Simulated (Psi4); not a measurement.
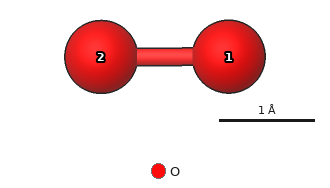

**Figure 1.** The structure as given in the input (ball-and-stick view, seen on its broad side; atoms are numbered from 1 in the order of the input).

**Polarizability calculation of O2 (charge −1)**

The run: polarizability calculation of O2 (superoxide), charge −1, multiplicity 2, SMILES [O][O-]. Method and program: HF/6-31G*, UHF (Psi4 1.11).

The geometry comes from this level: GFN2-xTB.

Input (calc.py):
```python
import psi4

psi4.set_memory('1600 MB')
psi4.set_num_threads(1)
psi4.set_output_file('o2.out', False)

mol = psi4.geometry("""
-1 2
O
O 1 1.34148
""")

psi4.set_options({
    'basis': '6-31G*',
    'reference': 'uhf',
    'scf_type': 'df',
})

energy_value = psi4.properties("hf", properties=['dipole_polarizabilities'], molecule=mol)
print('E =', round(energy_value, 9))
```

Hardware: 1 thread of Intel Xeon @ 2.50GHz (Skylake/Cascade Lake), 64 GiB of memory available, shared host.

Run as:
```bash
python calc.py
```

What the program printed:
```
Psi4 1.11 release

   => Loading Basis Set <=

    Name: 6-31G*
    Role: ORBITAL
    Keyword: BASIS

         ---------------------------------------------------------
                                   SCF
                              UHF Reference
                        1 Threads,   1525 MiB Core
         ---------------------------------------------------------

  ==> Geometry <==

    Molecular point group: d2h
    Full point group: D_inf_h

    Geometry (in Angstrom), charge = -1, multiplicity = 2:

       Center              X                  Y                   Z               Mass
    ------------   -----------------  -----------------  -----------------  -----------------
         O            0.000000000000     0.000000000000    -0.670740000000    15.994914619570
         O            0.000000000000     0.000000000000     0.670740000000    15.994914619570

  Running in d2h symmetry.

  Rotational constants: A = ************  B =      1.17132  C =      1.17132 [cm^-1]
  Rotational constants: A = ************  B =  35115.33892  C =  35115.33892 [MHz]
  Nuclear repulsion =   25.246251515400900

  Charge       = -1
  Multiplicity = 2
  Electrons    = 17
  Nalpha       = 9
  Nbeta        = 8

  ==> Algorithm <==

  SCF Algorithm Type is DF.
  DIIS enabled.
  MOM disabled.
  Fractional occupation disabled.
  Guess Type is SAD.
  Energy threshold   = 1.00e-06
  Density threshold  = 1.00e-06
  Integral threshold = 1.00e-12

  ==> Primary Basis <==

  Basis Set: 6-31G*
    Blend: 6-31G*
    Number of shells: 12
    Number of basis functions: 30
    Number of Cartesian functions: 30
    Spherical Harmonics?: false
    Max angular momentum: 2

   => Loading Basis Set <=

    Name: (6-31G* AUX)
    Role: JKFIT
    Keyword: DF_BASIS_SCF

  ==> Integral Setup <==

  DFHelper Memory: AOs need 0.001 GiB; user supplied 1.118 GiB.
  SCF_SUBTYPE=INCORE selected. In-core MEM_DF algorithm will be used.
  Using in-core AOs.

  ==> MemDFJK: Density-Fitted J/K Matrices <==

    J tasked:                   Yes
    K tasked:                   Yes
    wK tasked:                   No
    Memory [MiB]:              1144
    Algorithm:                 Core
    Schwarz Cutoff:           1E-12
    Mask sparsity (%):       0.0000
    Fitting Condition:        1E-10

   => Auxiliary Basis Set <=

  Basis Set: (6-31G* AUX)
    Blend: CC-PVDZ-JKFIT
    Number of shells: 48
    Number of basis functions: 162
    Number of Cartesian functions: 162
    Spherical Harmonics?: false
    Max angular momentum: 3

  Minimum eigenvalue in the overlap matrix is 1.6813389082E-02.
  Reciprocal condition number of the overlap matrix is 4.2849315233E-03.
    Using symmetric orthogonalization.

  ==> Pre-Iterations <==

  SCF Guess: Superposition of Atomic Densities via on-the-fly atomic UHF (no occupation information).

   -------------------------
    Irrep   Nso     Nmo
   -------------------------
     Ag         8       8
     B1g        1       1
     B2g        3       3
     B3g        3       3
     Au         1       1
     B1u        8       8
     B2u        3       3
     B3u        3       3
   -------------------------
    Total      30      30
   -------------------------

  ==> Iterations <==

                           Total Energy        Delta E     RMS |[F,P]|

   @DF-UHF iter SAD:  -148.48058709354504   -1.48481e+02   0.00000e+00
   @DF-UHF iter   1:  -149.52159420826780   -1.04101e+00   2.26190e-02 ADIIS/DIIS
   @DF-UHF iter   2:  -149.55704885858182   -3.54547e-02   7.88750e-03 ADIIS/DIIS
   @DF-UHF iter   3:  -149.56096157971118   -3.91272e-03   2.05917e-03 ADIIS/DIIS
   @DF-UHF iter   4:  -149.56145849465264   -4.96915e-04   6.15458e-04 ADIIS/DIIS
   @DF-UHF iter   5:  -149.56151593696484   -5.74423e-05   2.02450e-04 ADIIS/DIIS
   @DF-UHF iter   6:  -149.56152331452091   -7.37756e-06   3.71852e-05 DIIS
   @DF-UHF iter   7:  -149.56152355253033   -2.38009e-07   6.10669e-06 DIIS
   @DF-UHF iter   8:  -149.56152355882449   -6.29416e-09   9.47025e-07 DIIS
  Energy and wave function converged.

  ==> Post-Iterations <==

   @Spin Contamination Metric:   1.586072893E-02
   @S^2 Expected:                7.500000000E-01
   @S^2 Observed:                7.658607289E-01
   @S   Expected:                5.000000000E-01
   @S   Observed:                5.000000000E-01

    Orbital Energies [Eh]
    ---------------------

    Alpha Occupied:

       1Ag   -20.278719     1B1u  -20.278332     2Ag    -1.137137
       2B1u   -0.765526     1B2u   -0.344595     1B3u   -0.293941
       3Ag    -0.268869     1B3g   -0.132094     1B2g   -0.075949

    Alpha Virtual:

       3B1u    0.708956     4Ag     1.233312     4B1u    1.334017
       2B2u    1.421445     2B3u    1.457948     2B3g    1.518371
       5Ag     1.545414     2B2g    1.552715     5B1u    1.828749
       3B2u    2.124062     3B3u    2.154817     6Ag     2.261762
       1B1g    2.261850     1Au     2.557539     6B1u    2.557660
       7Ag     2.913712     3B3g    3.137719     3B2g    3.172347
       7B1u    3.609245     8Ag     3.937042     8B1u    4.269970

    Beta Occupied:

       1Ag   -20.253600     1B1u  -20.253049     2Ag    -1.066370
       2B1u   -0.662634     1B3u   -0.270757     3Ag    -0.244428
       1B2u   -0.108786     1B2g   -0.045609

    Beta Virtual:

       1B3g    0.468291     3B1u    0.744753     4Ag     1.244024
       4B1u    1.348035     2B3u    1.472786     2B2u    1.539732
       5Ag     1.552019     2B2g    1.566415     2B3g    1.635634
       5B1u    1.844192     3B3u    2.156798     3B2u    2.175258
       6Ag     2.303042     1B1g    2.303059     1Au     2.614809
       6B1u    2.615315     7Ag     2.941537     3B2g    3.177612
       3B3g    3.191163     7B1u    3.626414     8Ag     3.962570
       8B1u    4.293070

    Final Occupation by Irrep:
             Ag   B1g   B2g   B3g    Au   B1u   B2u   B3u
    DOCC [     3,    0,    1,    0,    0,    2,    1,    1 ]
    SOCC [     0,    0,    0,    1,    0,    0,    0,    0 ]
    NA   [     3,    0,    1,    1,    0,    2,    1,    1 ]
    NB   [     3,    0,    1,    0,    0,    2,    1,    1 ]

  @DF-UHF Final Energy:  -149.56152355882449

   => Energetics <=

    Nuclear Repulsion Energy =             25.2462515154008997
    One-Electron Energy =                -263.1351592312871617
    Two-Electron Energy =                  88.3273841570617861
    Total Energy =                       -149.5615235588244900

  UHF NO Occupations:
  HONO-2 :    2B1u 1.9989597
  HONO-1 :    1B2u 1.9937709
  HONO-0 :    1B3g 1.0000000
  LUNO+0 :    2B2u 0.0062291
  LUNO+1 :    3B1u 0.0010403
  LUNO+2 :    4 Ag 0.0004365
  LUNO+3 :    2B3u 0.0001079

Computation Completed

Properties will be evaluated at   0.000000,   0.000000,   0.000000 [a0]

Properties computed using the HF density matrix

 Multipole Moments:

 ------------------------------------------------------------------------------------
     Multipole            Electronic (a.u.)      Nuclear  (a.u.)        Total (a.u.)
 ------------------------------------------------------------------------------------

 L = 1.  Multiply by 2.5417464519 to convert [e a0] to [Debye]
 Dipole X            :          0.0000000            0.0000000            0.0000000
 Dipole Y            :          0.0000000            0.0000000            0.0000000
 Dipole Z            :          0.0000000            0.0000000            0.0000000
 Magnitude           :                                                    0.0000000

 ------------------------------------------------------------------------------------

         ---------------------------------------------------------
                       CPSCF Linear Response Solver
         ---------------------------------------------------------

   ==> Requested Responses <==

    Dipole polarizabilities

   ==> Coupled-Perturbed UHF Solver <==

    Maxiter             =         100
    Convergence         =   1.000E-06
    Number of equations =           6
   -----------------------------------------------------
     Iter   Residual RMS      Max RMS  Remain  Time [s]
   -----------------------------------------------------
    Guess      2.115e+00    2.288e+00       3         0
        1      6.093e-01    1.152e+00       3         0
        2      1.681e-01    3.962e-01       3         0
        3      1.788e-01    5.026e-01       3         0
        4      2.390e-01    7.087e-01       3         0
        5      7.565e-02    2.235e-01       3         0
        6      4.386e-02    1.307e-01       3         0
        7      2.285e-02    6.842e-02       3         0
        8      5.602e-03    1.678e-02       3         0
        9      1.030e-03    3.086e-03       3         0
       10      2.409e-04    7.224e-04       1         0
       11      2.796e-05    8.357e-05       1         0
       12      4.137e-06    1.209e-05       1         0
       13      6.359e-07    1.587e-06       1         0
       14      1.510e-07    1.323e-07       0         0
   -----------------------------------------------------

    Solver has converged.

   ==> Response Properties <==

    => Dipole polarizabilities <=

              X          Y          Z
    ----- ---------- ---------- ----------
      X      4.32119    0.00000   -0.00000
      Y      0.00000    4.73777    0.00000
      Z      0.00000    0.00000   38.19761

	total time  =          1 seconds =       0.02 minutes
```

Standard output:
```
E = -149.561523559
```

Key numbers:

- outcome: converged
- total energy: −149.561524 hartree
- basis functions: 30
- ⟨S²⟩: 0.766
- wall time: 2.5 s
- peak memory: 0.18 GiB
